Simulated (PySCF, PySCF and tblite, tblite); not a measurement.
# C3H5BrF2O: conformers and averaged spectra

Aim: find the conformers of C3H5BrF2O (`COC(F)(F)CBr`), weigh them, and average their properties.

Computed with tblite 0.8.0 (tight binding) and PySCF 2.14.0 (DFT, with response routines of our own); each step states its level. Atoms count from 0 throughout.

## Step 1: The starting structure

12 atoms, charge 0, multiplicity 1; geometry from: MMFF94s geometry.

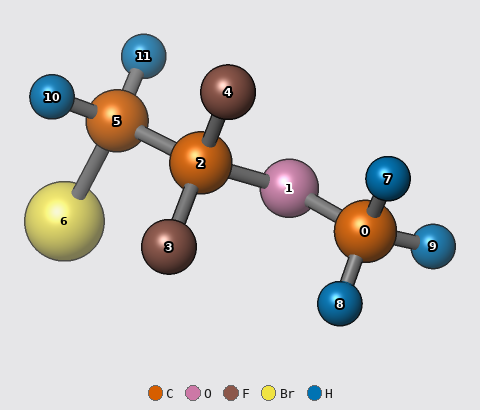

The starting geometry (carbon orange, oxygen pink, fluorine brown, bromine yellow, hydrogen blue), atoms numbered.

## Step 2: GFN2-xTB relaxation, conformer 1

The job: settings as JSON, then the geometry in Å.

```
{"job": {"xc": "GFN2-xTB", "basis": "xTB", "kind": "relax"}, "charge": 0, "multiplicity": 1}
C     -1.768900    -0.573500     0.106900
O     -0.370000    -0.689900     0.144900
C      0.284200     0.421100    -0.438000
F     -0.213600     0.617700    -1.699800
F     -0.061500     1.525300     0.286800
C      1.777900     0.285300    -0.457100
Br     2.373000    -1.172600    -1.610000
H     -2.103800     0.332500     0.640800
H     -2.128000    -0.557400    -0.925800
H     -2.217300    -1.443300     0.609000
H      2.255900     1.187700    -0.846100
H      2.173200     0.066400     0.543800
```

Command:

```sh
$ OMP_NUM_THREADS=1 python ens_run.py task.json out
```

This one command runs the whole study; its stages follow in the order run.

Log:

```text
step      E/eV     max force
  0    -723.58043    2.246
  1    -723.68948    0.650
  2    -723.70403    0.345
  3    -723.71294    0.300
  4    -723.72674    0.319
  5    -723.73107    0.234
  6    -723.73628    0.219
  7    -723.73874    0.193
  8    -723.74060    0.098
  9    -723.74166    0.098
 10    -723.74285    0.103
 11    -723.74452    0.131
 12    -723.74696    0.152
 13    -723.74973    0.133
 14    -723.75181    0.109
 15    -723.75303    0.099
 16    -723.75393    0.068
 17    -723.75460    0.068
 18    -723.75501    0.044
 19    -723.75521    0.032
 20    -723.75521    0.032
 21    -723.75528    0.025
 22    -723.75544    0.024
 23    -723.75548    0.025
 24    -723.75564    0.032
 25    -723.75577    0.032
 26    -723.75598    0.039
 27    -723.75622    0.045
 28    -723.75650    0.047
 29    -723.75680    0.056
 30    -723.75714    0.055
 31    -723.75751    0.049
 32    -723.75786    0.046
 33    -723.75817    0.043
 34    -723.75846    0.046
 35    -723.75877    0.051
 36    -723.75910    0.051
 37    -723.75939    0.047
 38    -723.75964    0.046
 39    -723.75989    0.045
 40    -723.76013    0.039
 41    -723.76031    0.029
 42    -723.76041    0.020
 43    -723.76045    0.016
 44    -723.76048    0.014
 45    -723.76051    0.013
 46    -723.76053    0.013
 47    -723.76055    0.013
 48    -723.76059    0.019
 49    -723.76063    0.021
 50    -723.76067    0.020
 51    -723.76071    0.014
 52    -723.76073    0.010
 53    -723.76075    0.010
 54    -723.76076    0.009
 55    -723.76077    0.008
 56    -723.76079    0.010
 57    -723.76080    0.010
 58    -723.76082    0.010
 59    -723.76083    0.012
 60    -723.76085    0.012
 61    -723.76088    0.013
 62    -723.76090    0.011
 63    -723.76092    0.009
 64    -723.76093    0.008
 65    -723.76094    0.007
 66    -723.76095    0.008
 67    -723.76096    0.010
 68    -723.76097    0.012
 69    -723.76099    0.011
 70    -723.76102    0.012
 71    -723.76105    0.015
 72    -723.76108    0.020
 73    -723.76111    0.021
 74    -723.76115    0.016
 75    -723.76118    0.013
 76    -723.76120    0.010
 77    -723.76121    0.007
 78    -723.76122    0.005
 79    -723.76122    0.006
 80    -723.76123    0.006
 81    -723.76123    0.006
 82    -723.76123    0.007
 83    -723.76124    0.006
 84    -723.76124    0.007
 85    -723.76125    0.007
 86    -723.76126    0.007
 87    -723.76127    0.010
 88    -723.76128    0.011
 89    -723.76129    0.009
 90    -723.76129    0.005
 91    -723.76130    0.003
```

The energy fell by 0.181 eV, and the atoms moved 0.15 Å (root mean square).

## Step 3: Shieldings, conformer 1: B97-2/pcSseg-1 in acetone

The job: settings as JSON, then the geometry in Å.

```
{"job": {"xc": "B97-2", "basis": "pcSseg-1", "solvent": "acetone", "kind": "nmr", "pop": true}, "charge": 0, "multiplicity": 1}
C     -1.767749    -0.597673     0.083887
O     -0.338512    -0.639993     0.033647
C      0.268646     0.447981    -0.441548
F     -0.188155     0.796741    -1.681924
F     -0.021286     1.563024     0.315498
C      1.778687     0.275045    -0.461106
Br     2.234681    -1.347452    -1.384713
H     -2.100545     0.218289     0.727891
H     -2.180607    -0.475439    -0.918859
H     -2.064477    -1.555629     0.500365
H      2.238904     1.114537    -0.980455
H      2.141609     0.199884     0.562563
```

Log:

```text
coarse grid: 51016 points
cycle   1  E = -2966.5105401402  dE = -2.755e-01  |g| = 1.067e+00  |ddm| = 3.021e+00
cycle   2  E = -2966.3792661178  dE =  1.313e-01  |g| = 1.316e+00  |ddm| = 1.108e+00
cycle   3  E = -2966.6420528581  dE = -2.628e-01  |g| = 1.583e-01  |ddm| = 7.393e-01
cycle   4  E = -2966.6455384096  dE = -3.486e-03  |g| = 4.231e-02  |ddm| = 9.194e-02
cycle   5  E = -2966.6457663134  dE = -2.279e-04  |g| = 1.138e-02  |ddm| = 3.592e-02
cycle   6  E = -2966.6457970473  dE = -3.073e-05  |g| = 2.066e-03  |ddm| = 1.068e-02
cycle   7  E = -2966.6457977173  dE = -6.700e-07  |g| = 7.906e-04  |ddm| = 1.744e-03
final grid: 107976 points
cycle   8  E = -2966.6457465680  dE =  7.165e-08  |g| = 1.190e-03  |ddm| = 1.963e-03
cycle   9  E = -2966.6457462648  dE =  3.031e-07  |g| = 1.826e-03  |ddm| = 1.737e-03
cycle  10  E = -2966.6457467896  dE = -5.248e-07  |g| = 8.841e-05  |ddm| = 1.024e-03
cycle  11  E = -2966.6457467906  dE = -1.029e-09  |g| = 8.356e-06  |ddm| = 7.271e-05
cycle  12  E = -2966.6457467906  dE =  3.183e-12  |g| = 3.435e-06  |ddm| = 8.485e-06
converged SCF energy = -2966.6457467906

GIAO shielding tensors (ppm)
atom      isotropic    diamagn.    paramagn.     s11        s22        s33       span
  0 C      133.302     244.189    -110.887    104.093    110.151    185.660     81.567
  1 O      240.891     399.289    -158.397    181.925    248.423    292.326    110.401
  2 C       55.230     240.183    -184.953     40.436     62.135     63.120     22.684
  3 F      277.986     475.643    -197.657    175.784    300.997    357.179    181.395
  4 F      274.444     476.926    -202.483    149.891    307.923    365.518    215.627
  5 C      141.072     246.259    -105.187    116.778    143.903    162.535     45.756
  6 Br    2383.120    3122.578    -739.458   1947.753   2157.448   3044.159   1096.406
  7 H       27.728      28.867      -1.139     22.947     25.772     34.466     11.520
  8 H       27.721      28.416      -0.695     23.018     25.897     34.248     11.231
  9 H       27.832      28.149      -0.317     23.509     25.627     34.361     10.852
 10 H       27.768      26.737       1.031     21.344     27.139     34.822     13.478
 11 H       27.834      27.895      -0.061     21.543     27.215     34.745     13.202
```

Run time: 46 s. Hardware: 1 thread of Intel Xeon Platinum 8375C at 2.90GHz, shared host; peak memory 0.78 GiB.

This run: HOMO -7.96 eV, LUMO -0.12 eV; dipole 1.80 D.

The fields below are evaluated on a grid from the run's orbitals.

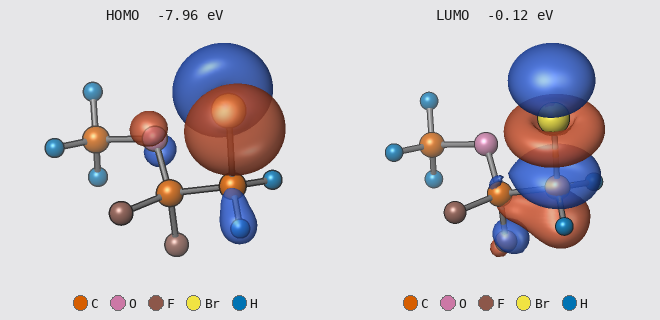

B97-2/pcSseg-1 orbitals near the gap, drawn at the value that encloses 70 % of each; the two colours are the two signs.

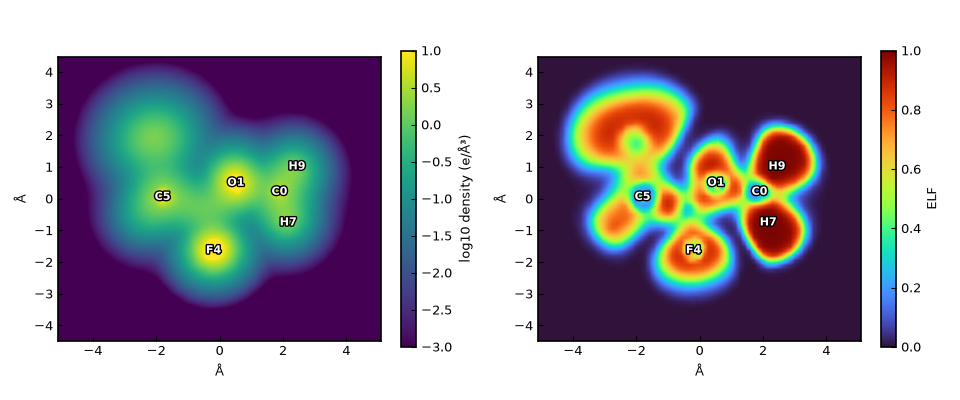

Density (left) and ELF (right) in a plane through or near 6 of the atoms.

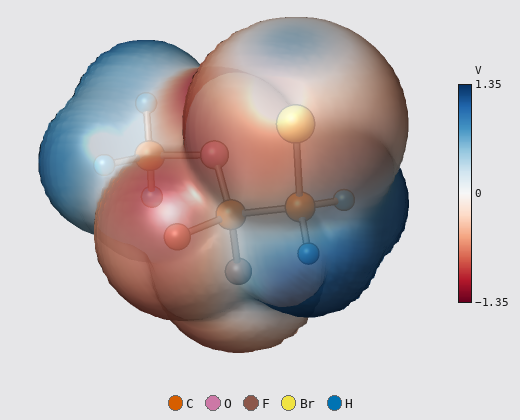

Electrostatic potential on the surface of density 0.002 e/bohr³; red is low, blue high. It runs from -1.08 V near O1 to 1.35 V near H11.

## Step 4: Single-point energy, conformer 1: B3LYP/def2-SVP in acetone

The job, as its differences from that of step 3:

```diff
@@ -1,2 +1,2 @@
-{"job": {"xc": "B97-2", "basis": "pcSseg-1", "solvent": "acetone", "kind": "nmr", "pop": true}, "charge": 0, "multiplicity": 1}
+{"job": {"xc": "B3LYP", "basis": "def2-SVP", "solvent": "acetone", "kind": "sp"}, "charge": 0, "multiplicity": 1}
 C     -1.767749    -0.597673     0.083887
```

Log:

```text
coarse grid: 51016 points
cycle   1  E = -2965.6722484404  dE = -1.748e-01  |g| = 9.174e-01  |ddm| = 3.550e+00
cycle   2  E = -2965.5023525634  dE =  1.699e-01  |g| = 1.372e+00  |ddm| = 1.693e+00
cycle   3  E = -2965.8166901567  dE = -3.143e-01  |g| = 5.931e-02  |ddm| = 1.028e+00
cycle   4  E = -2965.8171857972  dE = -4.956e-04  |g| = 3.101e-02  |ddm| = 7.562e-02
cycle   5  E = -2965.8174064056  dE = -2.206e-04  |g| = 8.565e-03  |ddm| = 3.573e-02
cycle   6  E = -2965.8174244583  dE = -1.805e-05  |g| = 1.665e-03  |ddm| = 9.142e-03
cycle   7  E = -2965.8174248985  dE = -4.402e-07  |g| = 4.515e-04  |ddm| = 1.417e-03
final grid: 107976 points
cycle   8  E = -2965.8173580668  dE =  2.171e-08  |g| = 7.386e-04  |ddm| = 1.630e-03
cycle   9  E = -2965.8173579240  dE =  1.428e-07  |g| = 1.169e-03  |ddm| = 1.428e-03
cycle  10  E = -2965.8173581638  dE = -2.398e-07  |g| = 3.603e-05  |ddm| = 8.663e-04
cycle  11  E = -2965.8173581641  dE = -2.474e-10  |g| = 1.015e-05  |ddm| = 4.214e-05
converged SCF energy = -2965.8173581641
```

Run time: 11 s. Hardware: 1 thread of Intel Xeon Platinum 8375C at 2.90GHz, shared host; peak memory 0.63 GiB.

This run: HOMO -7.73 eV, LUMO -0.02 eV; dipole 1.67 D.

## Step 5: Couplings, conformer 1: B3LYP/6-31G*+pcJ-1

The job, as its differences from that of step 4:

```diff
@@ -1,2 +1,2 @@
-{"job": {"xc": "B3LYP", "basis": "def2-SVP", "solvent": "acetone", "kind": "sp"}, "charge": 0, "multiplicity": 1}
+{"job": {"xc": "B3LYP", "basis": {"default": "6-31G*", "H": "pcJ-1", "F": "pcJ-1"}, "nuclei": ["H", "F", "P", "Si", "B"], "kind": "j"}, "charge": 0, "multiplicity": 1}
 C     -1.767749    -0.597673     0.083887
```

Log:

```text
coarse grid: 51016 points
cycle   1  E = -2965.9793058027  dE = -1.253e-01  |g| = 9.187e-01  |ddm| = 3.064e+00
cycle   2  E = -2965.8060196878  dE =  1.733e-01  |g| = 1.407e+00  |ddm| = 1.334e+00
cycle   3  E = -2966.1193969857  dE = -3.134e-01  |g| = 6.799e-02  |ddm| = 8.248e-01
cycle   4  E = -2966.1200007838  dE = -6.038e-04  |g| = 3.887e-02  |ddm| = 8.381e-02
cycle   5  E = -2966.1203554684  dE = -3.547e-04  |g| = 1.014e-02  |ddm| = 4.486e-02
cycle   6  E = -2966.1203837635  dE = -2.830e-05  |g| = 2.030e-03  |ddm| = 1.340e-02
cycle   7  E = -2966.1203844748  dE = -7.113e-07  |g| = 5.805e-04  |ddm| = 1.921e-03
final grid: 107976 points
cycle   8  E = -2966.1202992088  dE =  5.525e-08  |g| = 9.815e-04  |ddm| = 1.475e-03
cycle   9  E = -2966.1202989539  dE =  2.550e-07  |g| = 1.607e-03  |ddm| = 1.528e-03
cycle  10  E = -2966.1202993608  dE = -4.070e-07  |g| = 5.077e-05  |ddm| = 9.569e-04
cycle  11  E = -2966.1202993614  dE = -5.584e-10  |g| = 1.262e-05  |ddm| = 5.365e-05
converged SCF energy = -2966.1202993614

Indirect spin-spin couplings (Hz)
  i      j    bonds     total        FC       PSO       DSO        SD
  3 F    4 F    2     95.834    63.899   -28.344     0.196    60.083
  3 F    7 H    4      1.326     1.016     0.959    -0.298    -0.352
  3 F    8 H    4      1.066     0.554    -0.855     1.635    -0.268
  3 F   10 H    3      4.935     4.517     0.092     0.933    -0.608
  3 F   11 H    3     22.133    23.089     0.815    -1.703    -0.068
  4 F    7 H    4      1.080     0.650    -0.764     1.468    -0.274
  4 F    8 H    4      1.628     1.422     1.081    -0.528    -0.348
  4 F    9 H    4     -0.248     0.642     0.657    -1.360    -0.187
  4 F   10 H    3      0.675     0.498     0.278     0.447    -0.548
  4 F   11 H    3      1.741     1.272     0.429     0.710    -0.671
  7 H    8 H    2     -9.822    -9.358     1.662    -2.126         -
  7 H    9 H    2    -11.973   -11.401     1.864    -2.436         -
  7 H   10 H    5     -0.392    -0.140     1.044    -1.297         -
  8 H    9 H    2    -12.203   -11.661     1.856    -2.397         -
  8 H   10 H    5     -0.378    -0.107     1.001    -1.273         -
  8 H   11 H    5     -0.199     0.169     1.089    -1.457         -
  9 H   10 H    5     -0.312     0.154     1.128    -1.594         -
  9 H   11 H    5     -0.166     0.011     0.646    -0.823         -
 10 H   11 H    2    -11.429   -11.913     1.592    -1.108         -
```

Wall time 38 s (1 thread of Intel Xeon Platinum 8375C at 2.90GHz, shared host); peak memory 0.9 GiB.

This run: HOMO -7.74 eV, LUMO -0.29 eV; dipole 1.47 D.

(Continued in part 2 of 2.)
